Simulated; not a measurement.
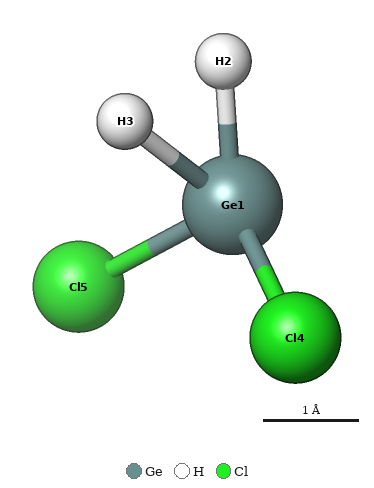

Fig. 1: The structure as given in the input (ball-and-stick view, seen at a tilt; atoms are numbered from 1 in the order of the input). Sticks mark near contacts. Bond lengths as drawn: Cl–Ge 2.20 Å and Ge–H 1.56 to 1.81 Å.

**Molecular dynamics of GeH₂Cl₂ (part 1 of 4)**

- system: GeH₂Cl₂
- method: RKS BLYP/def2-SVP

It belongs to a series of runs on one base structure; here: dynamics from the highest image of the converged band. Figures and captions count atoms from 1; the log counts them from 0 in places.

**The input**
```yaml
crystal:
  periodic: [false, false, false]
  atoms:
    - { symbol: Ge, position_ang: [-0.317145, 2.0e-06, 0.445924] }
    - { symbol: H, position_ang: [0.916111, -1.0e-06, 1.394796] }
    - { symbol: H, position_ang: [1.45283, -1.0e-06, 0.084425] }
    - { symbol: Cl, position_ang: [-0.703546, 1.817493, -0.734322] }
    - { symbol: Cl, position_ang: [-0.703547, -1.817494, -0.734322] }
basis:
  gaussian: { orbitals: def2-SVP }
hamiltonian:
  xc: blyp
md:
  timestep: 0.5
  n_steps: 200
  ensemble: nve
  temperature: 100.0
  initial_velocities: maxwell_boltzmann
  seed: 2730
```

Hardware: 1 thread of Intel Xeon (Sapphire Rapids), 64 GiB of memory available, shared host.

Launch command:
```bash
dft run input.yaml --threads 1 --pin off --max-ram 2048MiB --backend cpu --events-out ev --progress --plain --runs-dir out
```

**Output**
```
Engine: dft, x86_64-unknown-linux-gnu
Functional definition: BLYP
  parameter beta = 0.0042
  parameter a = 0.04918
  parameter b = 0.132
  parameter c = 0.2533
  parameter d = 0.349
  exchange = b88_x(beta = beta)
  correlation = lyp_c(a = a, b = b, c = c, d = d)
857 factors; their error is unknown
mean field evaluation 1: about -81580.1751 eV, gradient 2.7e1 eV
mean field evaluation 2: about -81575.4474 eV, gradient 4.5e1 eV
mean field evaluation 4: about -81581.5935 eV, gradient 4.3e0 eV
mean field evaluation 8: about -81581.6318 eV, gradient 9.2e-2 eV
mean field evaluation 16: about -81581.6318 eV, gradient 1.7e-5 eV
mean field -81581.63182646 eV, -2998.0696716061 hartree, gradient 1.7e-5 eV, S^2 0.000000; 0 other end points of the search recorded, 0 dependent functions left out
the calculation of the forces begins
reference -81581.63212226 eV, -2998.0696824768 hartree; 34, 34 occupied and 44, 44 virtual orbitals, 857 factors
md step     0: t =     0.00 fs  T =   100.0 K  F+E_penalty+E_count = -81581.63182646 eV  E_kin = 0.038778 eV  conserved = -81581.59304846 eV  (28 SCF iters)
these checks for a lower state are left out or cut short: starts, cluster_reference, orbital_swaps, neighbouring_geometries, increment
857 factors; their error is unknown
mean field -81581.63166507 eV, -2998.0696656752 hartree, gradient 1.0e-5 eV, S^2 0.000000; 0 other end points of the search recorded, 0 dependent functions left out
the calculation of the forces begins
reference -81581.63196082 eV, -2998.0696765439 hartree; 34, 34 occupied and 44, 44 virtual orbitals, 857 factors
md step     1: t =     0.50 fs  T =    99.6 K  F+E_penalty+E_count = -81581.63166507 eV  E_kin = 0.038618 eV  conserved = -81581.59304733 eV  (31 SCF iters)
[... from here on the SCF iterations and repeated set-up lines of each step are left out, up to the last step ...]
md step     2: t =     1.00 fs  T =    98.5 K  F+E_penalty+E_count = -81581.63122653 eV  E_kin = 0.038183 eV  conserved = -81581.59304333 eV  (31 SCF iters)
md step     3: t =     1.50 fs  T =    96.8 K  F+E_penalty+E_count = -81581.63057547 eV  E_kin = 0.037538 eV  conserved = -81581.59303698 eV  (31 SCF iters)
md step     4: t =     2.00 fs  T =    94.9 K  F+E_penalty+E_count = -81581.62981402 eV  E_kin = 0.036785 eV  conserved = -81581.59302878 eV  (31 SCF iters)
md step     5: t =     2.50 fs  T =    93.0 K  F+E_penalty+E_count = -81581.62907395 eV  E_kin = 0.036055 eV  conserved = -81581.59301929 eV  (23 SCF iters)
md step     6: t =     3.00 fs  T =    91.5 K  F+E_penalty+E_count = -81581.62850780 eV  E_kin = 0.035499 eV  conserved = -81581.59300904 eV  (23 SCF iters)
md step     7: t =     3.50 fs  T =    91.0 K  F+E_penalty+E_count = -81581.62828039 eV  E_kin = 0.035282 eV  conserved = -81581.59299846 eV  (23 SCF iters)
md step     8: t =     4.00 fs  T =    91.7 K  F+E_penalty+E_count = -81581.62856179 eV  E_kin = 0.035574 eV  conserved = -81581.59298777 eV  (23 SCF iters)
md step     9: t =     4.50 fs  T =    94.2 K  F+E_penalty+E_count = -81581.62952315 eV  E_kin = 0.036546 eV  conserved = -81581.59297717 eV  (24 SCF iters)
md step    10: t =     5.00 fs  T =    98.9 K  F+E_penalty+E_count = -81581.63133530 eV  E_kin = 0.038369 eV  conserved = -81581.59296644 eV  (30 SCF iters)
md step    11: t =     5.50 fs  T =   106.3 K  F+E_penalty+E_count = -81581.63417181 eV  E_kin = 0.041217 eV  conserved = -81581.59295515 eV  (30 SCF iters)
md step    12: t =     6.00 fs  T =   116.8 K  F+E_penalty+E_count = -81581.63821604 eV  E_kin = 0.045273 eV  conserved = -81581.59294262 eV  (30 SCF iters)
md step    13: t =     6.50 fs  T =   130.9 K  F+E_penalty+E_count = -81581.64367215 eV  E_kin = 0.050744 eV  conserved = -81581.59292797 eV  (30 SCF iters)
md step    14: t =     7.00 fs  T =   149.2 K  F+E_penalty+E_count = -81581.65077965 eV  E_kin = 0.057869 eV  conserved = -81581.59291019 eV  (29 SCF iters)
md step    15: t =     7.50 fs  T =   172.6 K  F+E_penalty+E_count = -81581.65983038 eV  E_kin = 0.066942 eV  conserved = -81581.59288806 eV  (30 SCF iters)
md step    16: t =     8.00 fs  T =   202.0 K  F+E_penalty+E_count = -81581.67118712 eV  E_kin = 0.078326 eV  conserved = -81581.59286086 eV  (28 SCF iters)
md step    17: t =     8.50 fs  T =   238.5 K  F+E_penalty+E_count = -81581.68529986 eV  E_kin = 0.092472 eV  conserved = -81581.59282776 eV  (25 SCF iters)
md step    18: t =     9.00 fs  T =   283.5 K  F+E_penalty+E_count = -81581.70271941 eV  E_kin = 0.109931 eV  conserved = -81581.59278809 eV  (25 SCF iters)
md step    19: t =     9.50 fs  T =   338.8 K  F+E_penalty+E_count = -81581.72410598 eV  E_kin = 0.131363 eV  conserved = -81581.59274285 eV  (25 SCF iters)
md step    20: t =    10.00 fs  T =   406.2 K  F+E_penalty+E_count = -81581.75022526 eV  E_kin = 0.157532 eV  conserved = -81581.59269279 eV  (28 SCF iters)
md step    21: t =    10.50 fs  T =   488.2 K  F+E_penalty+E_count = -81581.78193586 eV  E_kin = 0.189296 eV  conserved = -81581.59264015 eV  (25 SCF iters)
md step    22: t =    11.00 fs  T =   586.9 K  F+E_penalty+E_count = -81581.82015967 eV  E_kin = 0.227571 eV  conserved = -81581.59258836 eV  (25 SCF iters)
md step    23: t =    11.50 fs  T =   704.8 K  F+E_penalty+E_count = -81581.86583514 eV  E_kin = 0.273293 eV  conserved = -81581.59254226 eV  (25 SCF iters)
md step    24: t =    12.00 fs  T =   844.1 K  F+E_penalty+E_count = -81581.91985012 eV  E_kin = 0.327342 eV  conserved = -81581.59250823 eV  (25 SCF iters)
md step    25: t =    12.50 fs  T =  1006.9 K  F+E_penalty+E_count = -81581.98295220 eV  E_kin = 0.390458 eV  conserved = -81581.59249456 eV  (25 SCF iters)
md step    26: t =    13.00 fs  T =  1194.3 K  F+E_penalty+E_count = -81582.05563407 eV  E_kin = 0.463123 eV  conserved = -81581.59251099 eV  (25 SCF iters)
md step    27: t =    13.50 fs  T =  1406.5 K  F+E_penalty+E_count = -81582.13799667 eV  E_kin = 0.545428 eV  conserved = -81581.59256843 eV  (25 SCF iters)
md step    28: t =    14.00 fs  T =  1642.5 K  F+E_penalty+E_count = -81582.22959658 eV  E_kin = 0.636919 eV  conserved = -81581.59267793 eV  (25 SCF iters)
md step    29: t =    14.50 fs  T =  1899.1 K  F+E_penalty+E_count = -81582.32929245 eV  E_kin = 0.736444 eV  conserved = -81581.59284813 eV  (23 SCF iters)
md step    30: t =    15.00 fs  T =  2171.4 K  F+E_penalty+E_count = -81582.43512297 eV  E_kin = 0.842041 eV  conserved = -81581.59308196 eV  (23 SCF iters)
md step    31: t =    15.50 fs  T =  2452.2 K  F+E_penalty+E_count = -81582.54426752 eV  E_kin = 0.950897 eV  conserved = -81581.59337092 eV  (24 SCF iters)
md step    32: t =    16.00 fs  T =  2732.1 K  F+E_penalty+E_count = -81582.65315059 eV  E_kin = 1.059455 eV  conserved = -81581.59369572 eV  (23 SCF iters)
md step    33: t =    16.50 fs  T =  3000.9 K  F+E_penalty+E_count = -81582.75770596 eV  E_kin = 1.163680 eV  conserved = -81581.59402634 eV  (23 SCF iters)
md step    34: t =    17.00 fs  T =  3247.9 K  F+E_penalty+E_count = -81582.85379003 eV  E_kin = 1.259462 eV  conserved = -81581.59432831 eV  (24 SCF iters)
md step    35: t =    17.50 fs  T =  3463.6 K  F+E_penalty+E_count = -81582.93767538 eV  E_kin = 1.343108 eV  conserved = -81581.59456784 eV  (23 SCF iters)
md step    36: t =    18.00 fs  T =  3640.8 K  F+E_penalty+E_count = -81583.00653770 eV  E_kin = 1.411821 eV  conserved = -81581.59471692 eV  (23 SCF iters)
md step    37: t =    18.50 fs  T =  3775.6 K  F+E_penalty+E_count = -81583.05886206 eV  E_kin = 1.464103 eV  conserved = -81581.59475946 eV  (23 SCF iters)
md step    38: t =    19.00 fs  T =  3868.2 K  F+E_penalty+E_count = -81583.09469592 eV  E_kin = 1.500005 eV  conserved = -81581.59469137 eV  (24 SCF iters)
md step    39: t =    19.50 fs  T =  3922.8 K  F+E_penalty+E_count = -81583.11570269 eV  E_kin = 1.521177 eV  conserved = -81581.59452520 eV  (24 SCF iters)
md step    40: t =    20.00 fs  T =  3947.3 K  F+E_penalty+E_count = -81583.12496586 eV  E_kin = 1.530675 eV  conserved = -81581.59429128 eV  (24 SCF iters)
md step    41: t =    20.50 fs  T =  3952.0 K  F+E_penalty+E_count = -81583.12652462 eV  E_kin = 1.532491 eV  conserved = -81581.59403369 eV  (24 SCF iters)
md step    42: t =    21.00 fs  T =  3947.9 K  F+E_penalty+E_count = -81583.12470123 eV  E_kin = 1.530901 eV  conserved = -81581.59380050 eV  (24 SCF iters)
md step    43: t =    21.50 fs  T =  3944.8 K  F+E_penalty+E_count = -81583.12335804 eV  E_kin = 1.529723 eV  conserved = -81581.59363459 eV  (24 SCF iters)
md step    44: t =    22.00 fs  T =  3949.9 K  F+E_penalty+E_count = -81583.12526130 eV  E_kin = 1.531704 eV  conserved = -81581.59355700 eV  (25 SCF iters)
md step    45: t =    22.50 fs  T =  3966.7 K  F+E_penalty+E_count = -81583.13175693 eV  E_kin = 1.538192 eV  conserved = -81581.59356447 eV  (24 SCF iters)
md step    46: t =    23.00 fs  T =  3995.0 K  F+E_penalty+E_count = -81583.14281940 eV  E_kin = 1.549186 eV  conserved = -81581.59363302 eV  (24 SCF iters)
md step    47: t =    23.50 fs  T =  4032.4 K  F+E_penalty+E_count = -81583.15741969 eV  E_kin = 1.563692 eV  conserved = -81581.59372783 eV  (24 SCF iters)
md step    48: t =    24.00 fs  T =  4075.1 K  F+E_penalty+E_count = -81583.17405673 eV  E_kin = 1.580239 eV  conserved = -81581.59381758 eV  (25 SCF iters)
md step    49: t =    24.50 fs  T =  4119.3 K  F+E_penalty+E_count = -81583.19125769 eV  E_kin = 1.597378 eV  conserved = -81581.59387971 eV  (24 SCF iters)
md step    50: t =    25.00 fs  T =  4162.2 K  F+E_penalty+E_count = -81583.20793355 eV  E_kin = 1.614027 eV  conserved = -81581.59390674 eV  (24 SCF iters)
md step    51: t =    25.50 fs  T =  4202.4 K  F+E_penalty+E_count = -81583.22352208 eV  E_kin = 1.629620 eV  conserved = -81581.59390206 eV  (24 SCF iters)
md step    52: t =    26.00 fs  T =  4239.7 K  F+E_penalty+E_count = -81583.23795969 eV  E_kin = 1.644085 eV  conserved = -81581.59387438 eV  (24 SCF iters)
md step    53: t =    26.50 fs  T =  4274.9 K  F+E_penalty+E_count = -81583.25155133 eV  E_kin = 1.657715 eV  conserved = -81581.59383594 eV  (24 SCF iters)
md step    54: t =    27.00 fs  T =  4309.1 K  F+E_penalty+E_count = -81583.26479344 eV  E_kin = 1.670995 eV  conserved = -81581.59379799 eV  (23 SCF iters)
md step    55: t =    27.50 fs  T =  4343.8 K  F+E_penalty+E_count = -81583.27820463 eV  E_kin = 1.684437 eV  conserved = -81581.59376734 eV  (23 SCF iters)
md step    56: t =    28.00 fs  T =  4379.9 K  F+E_penalty+E_count = -81583.29218649 eV  E_kin = 1.698435 eV  conserved = -81581.59375111 eV  (23 SCF iters)
md step    57: t =    28.50 fs  T =  4417.9 K  F+E_penalty+E_count = -81583.30691732 eV  E_kin = 1.713165 eV  conserved = -81581.59375235 eV  (23 SCF iters)
md step    58: t =    29.00 fs  T =  4457.5 K  F+E_penalty+E_count = -81583.32229377 eV  E_kin = 1.728522 eV  conserved = -81581.59377226 eV  (23 SCF iters)
md step    59: t =    29.50 fs  T =  4497.6 K  F+E_penalty+E_count = -81583.33790344 eV  E_kin = 1.744095 eV  conserved = -81581.59380836 eV  (23 SCF iters)
md step    60: t =    30.00 fs  T =  4536.5 K  F+E_penalty+E_count = -81583.35303600 eV  E_kin = 1.759176 eV  conserved = -81581.59386015 eV  (23 SCF iters)
md step    61: t =    30.50 fs  T =  4571.6 K  F+E_penalty+E_count = -81583.36670603 eV  E_kin = 1.772784 eV  conserved = -81581.59392155 eV  (25 SCF iters)
md step    62: t =    31.00 fs  T =  4599.9 K  F+E_penalty+E_count = -81583.37772206 eV  E_kin = 1.783734 eV  conserved = -81581.59398824 eV  (25 SCF iters)
md step    63: t =    31.50 fs  T =  4617.9 K  F+E_penalty+E_count = -81583.38476510 eV  E_kin = 1.790712 eV  conserved = -81581.59405264 eV  (25 SCF iters)
md step    64: t =    32.00 fs  T =  4622.2 K  F+E_penalty+E_count = -81583.38649883 eV  E_kin = 1.792393 eV  conserved = -81581.59410562 eV  (25 SCF iters)
md step    65: t =    32.50 fs  T =  4609.7 K  F+E_penalty+E_count = -81583.38170593 eV  E_kin = 1.787567 eV  conserved = -81581.59413846 eV  (25 SCF iters)
md step    66: t =    33.00 fs  T =  4578.1 K  F+E_penalty+E_count = -81583.36943049 eV  E_kin = 1.775289 eV  conserved = -81581.59414156 eV  (26 SCF iters)
md step    67: t =    33.50 fs  T =  4525.8 K  F+E_penalty+E_count = -81583.34912794 eV  E_kin = 1.755018 eV  conserved = -81581.59410962 eV  (24 SCF iters)
md step    68: t =    34.00 fs  T =  4452.9 K  F+E_penalty+E_count = -81583.32078213 eV  E_kin = 1.726744 eV  conserved = -81581.59403812 eV  (24 SCF iters)
md step    69: t =    34.50 fs  T =  4360.8 K  F+E_penalty+E_count = -81583.28497849 eV  E_kin = 1.691050 eV  conserved = -81581.59392812 eV  (24 SCF iters)
md step    70: t =    35.00 fs  T =  4252.7 K  F+E_penalty+E_count = -81583.24289500 eV  E_kin = 1.649108 eV  conserved = -81581.59378735 eV  (24 SCF iters)
md step    71: t =    35.50 fs  T =  4132.7 K  F+E_penalty+E_count = -81583.19620080 eV  E_kin = 1.602571 eV  conserved = -81581.59362999 eV  (24 SCF iters)
md step    72: t =    36.00 fs  T =  4005.9 K  F+E_penalty+E_count = -81583.14687107 eV  E_kin = 1.553398 eV  conserved = -81581.59347310 eV  (24 SCF iters)
md step    73: t =    36.50 fs  T =  3877.5 K  F+E_penalty+E_count = -81583.09693807 eV  E_kin = 1.503603 eV  conserved = -81581.59333478 eV  (24 SCF iters)
md step    74: t =    37.00 fs  T =  3752.1 K  F+E_penalty+E_count = -81583.04822665 eV  E_kin = 1.454998 eV  conserved = -81581.59322908 eV  (24 SCF iters)
md step    75: t =    37.50 fs  T =  3633.4 K  F+E_penalty+E_count = -81583.00213716 eV  E_kin = 1.408971 eV  conserved = -81581.59316659 eV  (24 SCF iters)
md step    76: t =    38.00 fs  T =  3523.5 K  F+E_penalty+E_count = -81582.95949482 eV  E_kin = 1.366344 eV  conserved = -81581.59315062 eV  (24 SCF iters)
md step    77: t =    38.50 fs  T =  3422.9 K  F+E_penalty+E_count = -81582.92050739 eV  E_kin = 1.327331 eV  conserved = -81581.59317597 eV  (24 SCF iters)
md step    78: t =    39.00 fs  T =  3330.8 K  F+E_penalty+E_count = -81582.88484310 eV  E_kin = 1.291613 eV  conserved = -81581.59323043 eV  (24 SCF iters)
md step    79: t =    39.50 fs  T =  3245.4 K  F+E_penalty+E_count = -81582.85180332 eV  E_kin = 1.258504 eV  conserved = -81581.59329893 eV  (24 SCF iters)
md step    80: t =    40.00 fs  T =  3164.6 K  F+E_penalty+E_count = -81582.82054231 eV  E_kin = 1.227176 eV  conserved = -81581.59336610 eV  (23 SCF iters)
md step    81: t =    40.50 fs  T =  3086.5 K  F+E_penalty+E_count = -81582.79028524 eV  E_kin = 1.196866 eV  conserved = -81581.59341886 eV  (24 SCF iters)
md step    82: t =    41.00 fs  T =  3009.6 K  F+E_penalty+E_count = -81582.76050454 eV  E_kin = 1.167055 eV  conserved = -81581.59344910 eV  (24 SCF iters)
md step    83: t =    41.50 fs  T =  2933.5 K  F+E_penalty+E_count = -81582.73102503 eV  E_kin = 1.137569 eV  conserved = -81581.59345595 eV  (24 SCF iters)
md step    84: t =    42.00 fs  T =  2858.8 K  F+E_penalty+E_count = -81582.70204002 eV  E_kin = 1.108601 eV  conserved = -81581.59343918 eV  (24 SCF iters)
md step    85: t =    42.50 fs  T =  2786.8 K  F+E_penalty+E_count = -81582.67406566 eV  E_kin = 1.080658 eV  conserved = -81581.59340773 eV  (24 SCF iters)
md step    86: t =    43.00 fs  T =  2719.2 K  F+E_penalty+E_count = -81582.64782131 eV  E_kin = 1.054452 eV  conserved = -81581.59336908 eV  (26 SCF iters)
md step    87: t =    43.50 fs  T =  2658.1 K  F+E_penalty+E_count = -81582.62410476 eV  E_kin = 1.030773 eV  conserved = -81581.59333139 eV  (24 SCF iters)
md step    88: t =    44.00 fs  T =  2605.5 K  F+E_penalty+E_count = -81582.60366430 eV  E_kin = 1.010362 eV  conserved = -81581.59330248 eV  (25 SCF iters)
md step    89: t =    44.50 fs  T =  2562.8 K  F+E_penalty+E_count = -81582.58708369 eV  E_kin = 0.993796 eV  conserved = -81581.59328803 eV  (24 SCF iters)
md step    90: t =    45.00 fs  T =  2530.8 K  F+E_penalty+E_count = -81582.57469708 eV  E_kin = 0.981406 eV  conserved = -81581.59329150 eV  (24 SCF iters)
md step    91: t =    45.50 fs  T =  2509.7 K  F+E_penalty+E_count = -81582.56653465 eV  E_kin = 0.973219 eV  conserved = -81581.59331517 eV  (24 SCF iters)
md step    92: t =    46.00 fs  T =  2498.7 K  F+E_penalty+E_count = -81582.56229295 eV  E_kin = 0.968932 eV  conserved = -81581.59336088 eV  (25 SCF iters)
md step    93: t =    46.50 fs  T =  2496.0 K  F+E_penalty+E_count = -81582.56132400 eV  E_kin = 0.967900 eV  conserved = -81581.59342357 eV  (25 SCF iters)
md step    94: t =    47.00 fs  T =  2499.3 K  F+E_penalty+E_count = -81582.56266769 eV  E_kin = 0.969163 eV  conserved = -81581.59350423 eV  (25 SCF iters)
md step    95: t =    47.50 fs  T =  2505.2 K  F+E_penalty+E_count = -81582.56508004 eV  E_kin = 0.971481 eV  conserved = -81581.59359865 eV  (25 SCF iters)
md step    96: t =    48.00 fs  T =  2510.2 K  F+E_penalty+E_count = -81582.56709509 eV  E_kin = 0.973394 eV  conserved = -81581.59370134 eV  (25 SCF iters)
md step    97: t =    48.50 fs  T =  2509.9 K  F+E_penalty+E_count = -81582.56710190 eV  E_kin = 0.973295 eV  conserved = -81581.59380660 eV  (24 SCF iters)
md step    98: t =    49.00 fs  T =  2500.2 K  F+E_penalty+E_count = -81582.56343665 eV  E_kin = 0.969529 eV  conserved = -81581.59390735 eV  (25 SCF iters)
md step    99: t =    49.50 fs  T =  2476.9 K  F+E_penalty+E_count = -81582.55449178 eV  E_kin = 0.960496 eV  conserved = -81581.59399558 eV  (25 SCF iters)
md step   100: t =    50.00 fs  T =  2436.4 K  F+E_penalty+E_count = -81582.53883314 eV  E_kin = 0.944769 eV  conserved = -81581.59406382 eV  (25 SCF iters)
md step   101: t =    50.50 fs  T =  2375.6 K  F+E_penalty+E_count = -81582.51531114 eV  E_kin = 0.921205 eV  conserved = -81581.59410584 eV  (25 SCF iters)
md step   102: t =    51.00 fs  T =  2292.6 K  F+E_penalty+E_count = -81582.48315645 eV  E_kin = 0.889039 eV  conserved = -81581.59411767 eV  (24 SCF iters)
md step   103: t =    51.50 fs  T =  2186.7 K  F+E_penalty+E_count = -81582.44204733 eV  E_kin = 0.847950 eV  conserved = -81581.59409697 eV  (23 SCF iters)
md step   104: t =    52.00 fs  T =  2058.2 K  F+E_penalty+E_count = -81582.39215358 eV  E_kin = 0.798112 eV  conserved = -81581.59404200 eV  (24 SCF iters)
md step   105: t =    52.50 fs  T =  1908.9 K  F+E_penalty+E_count = -81582.33418229 eV  E_kin = 0.740229 eV  conserved = -81581.59395320 eV  (23 SCF iters)
md step   106: t =    53.00 fs  T =  1742.2 K  F+E_penalty+E_count = -81582.26943193 eV  E_kin = 0.675609 eV  conserved = -81581.59382300 eV  (24 SCF iters)
md step   107: t =    53.50 fs  T =  1563.4 K  F+E_penalty+E_count = -81582.19989507 eV  E_kin = 0.606250 eV  conserved = -81581.59364551 eV  (24 SCF iters)
md step   108: t =    54.00 fs  T =  1379.5 K  F+E_penalty+E_count = -81582.12836419 eV  E_kin = 0.534948 eV  conserved = -81581.59341608 eV  (26 SCF iters)
md step   109: t =    54.50 fs  T =  1200.1 K  F+E_penalty+E_count = -81582.05849504 eV  E_kin = 0.465356 eV  conserved = -81581.59313874 eV  (25 SCF iters)
```

Run time: the BLYP/def2-SVP dynamics run behind this (5 atoms in its input) took 3.8 min of wall time on one thread of Intel Xeon Platinum 8488C (Sapphire Rapids). The machine was shared, and the program was a development build.
